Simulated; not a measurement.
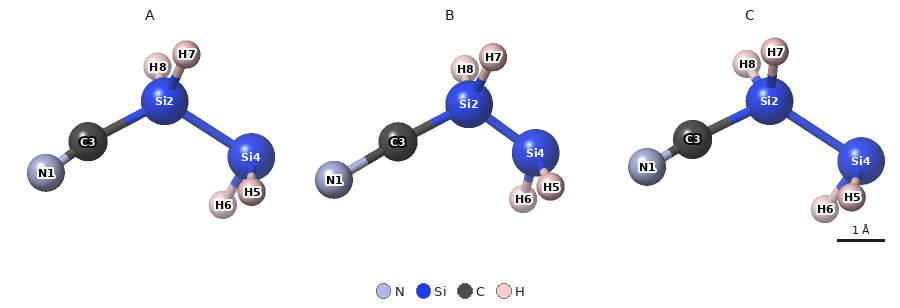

3 geometries from one relaxation of CH4NSi2 (charge −1), in shuffled order. Style: ball-and-stick. Shown at a tilt.



Method: RKS PBE-D4/def2-SVPD. (force threshold 0.03 eV/Å; at most 250 steps)

Put them in the order of the run, from the start to the converged end.

Answer. B, A, C. They are steps 0, 4, 11, at +8.972 eV, +0.417 eV relative to the last. Si4 moves most after the best rigid fit: 0.58 Å. Largest moves by element: Si 0.58 Å, H 0.42 Å, N 0.40 Å, C 0.13 Å. Among the contacts that change: Si2–Si4 1.774 → 2.361 Å, N1–C3 1.649 → 1.177 Å, Si4–H5 1.420 → 1.551 Å, Si2–C3 1.781 → 1.906 Å. Bond angles that change, for instance: Si2–Si4–H5 110.7° → 91.7°, C3–Si2–H7 114.0° → 99.4°, Si4–Si2–H7 102.4° → 115.2°. The energy falls by 8.972 eV in 10 accepted moves (11 points after the start). The largest force component goes from 12 to 0.0085 eV/Å. The line search rejected the trial step at point 2 of the run, counted from 0.

Cost: the run behind this (8 atoms in its input) needed 26 s of wall time on 2 threads of Arm Neoverse V2. The command was `dft run in.yaml --threads 2 --pin off --events-out ev --progress --plain --max-ram 4352MiB`. The host was shared, and the program was a development build.
